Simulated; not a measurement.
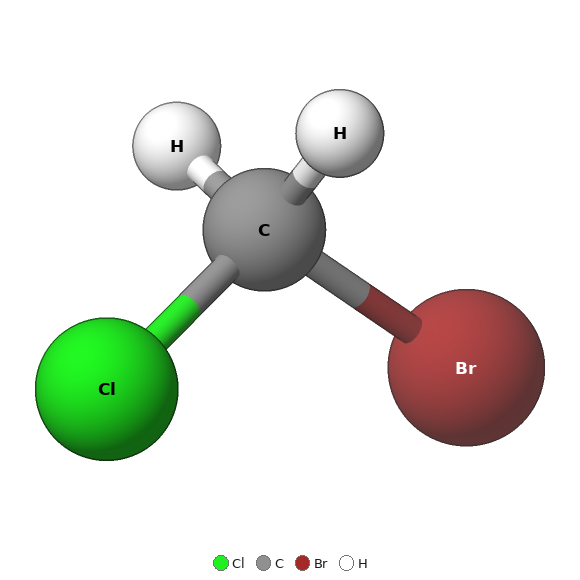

The picture shows the input geometry.

The calculation was set up as follows.

```yaml
crystal:
  periodic: [false, false, false]
  atoms:
    - {symbol: Cl, position_ang: [-1.605331, 0.143731, 0.509972]}
    - {symbol: C, position_ang: [0.010478, 0.034482, -0.166866]}
    - {symbol: Br, position_ang: [1.322324, -0.616431, 1.090421]}
    - {symbol: H, position_ang: [0.327996, 1.024732, -0.475350]}
    - {symbol: H, position_ang: [-0.005568, -0.660315, -0.999677]}
basis:
  gaussian: {orbitals: def2-SVP}
hamiltonian: {xc: {name: PBE}, dispersion: d3bj}
md: {timestep: 2 fs, n_steps: 20, ensemble: nve, temperature: 1000, initial_velocities: maxwell_boltzmann, seed: 785}
```

It was started with:

```sh
dft run in.yaml --threads 4 --pin off --events-out ev --progress --plain --max-ram 10444MiB
```

Output (its end):

```
mean field -83607.83354287 eV, -3072.5312112756 hartree, gradient 9.7e-6 eV, S^2 0.000000; 0 other end points of the search recorded, 0 dependent functions left out
the calculation of the forces begins
reference -83607.83356894 eV, -3072.5312122335 hartree; 30, 30 occupied and 44, 44 virtual orbitals, 814 factors
md step    19: t =    38.00 fs  T =   459.7 K  F+E_penalty+E_count = -83607.93836215 eV  E_kin = 0.178275 eV  conserved = -83607.76008671 eV  (27 SCF iters, 3 dispersion substeps)
these checks for a lower state are left out or cut short: starts, cluster_reference, orbital_swaps, neighbouring_geometries, increment
814 factors; their error is unknown
mean field -83607.81849471 eV, -3072.5306582659 hartree, gradient 7.1e-6 eV, S^2 0.000000; 0 other end points of the search recorded, 0 dependent functions left out
the calculation of the forces begins
reference -83607.81852061 eV, -3072.5306592174 hartree; 30, 30 occupied and 44, 44 virtual orbitals, 814 factors
814 factors; their error is unknown
mean field -83607.81849471 eV, -3072.5306582659 hartree, gradient 7.0e-6 eV, S^2 0.000000; 1 other end points of the search recorded, 0 dependent functions left out
the calculation of the forces begins
reference -83607.81852061 eV, -3072.5306592174 hartree; 30, 30 occupied and 44, 44 virtual orbitals, 814 factors
md step    20: t =    40.00 fs  T =   426.7 K  F+E_penalty+E_count = -83607.92348754 eV  E_kin = 0.165478 eV  conserved = -83607.75800988 eV  (25 SCF iters, 3 dispersion substeps)
Total energy: -83607.92351344 eV, -3072.5345176329 hartree
Atom 0 at    -1.630266     0.156194     0.478310 Å, force    -2.393442     0.197348     1.234141 eV/Å
Atom 1 at    -0.070895     0.028705    -0.099314 Å, force     1.800082    -0.945766    -0.695843 eV/Å
Atom 2 at     1.346126    -0.620384     1.090970 Å, force     0.196859    -0.535247     0.612115 eV/Å
Atom 3 at     0.367082     0.993893    -0.269135 Å, force     0.038733     0.958181    -0.917831 eV/Å
Atom 4 at    -0.084884    -0.685598    -0.940833 Å, force     0.357768     0.325485    -0.232582 eV/Å
Dipole moment:    -0.045564     0.100841    -0.281905 e Å
```

Self-consistency was reached.

Timing: the calculation behind this (5 atoms in its input) took 8.5 s on 4 threads of Arm Neoverse V2. The host was shared, so the time is rough. The program was a development build.
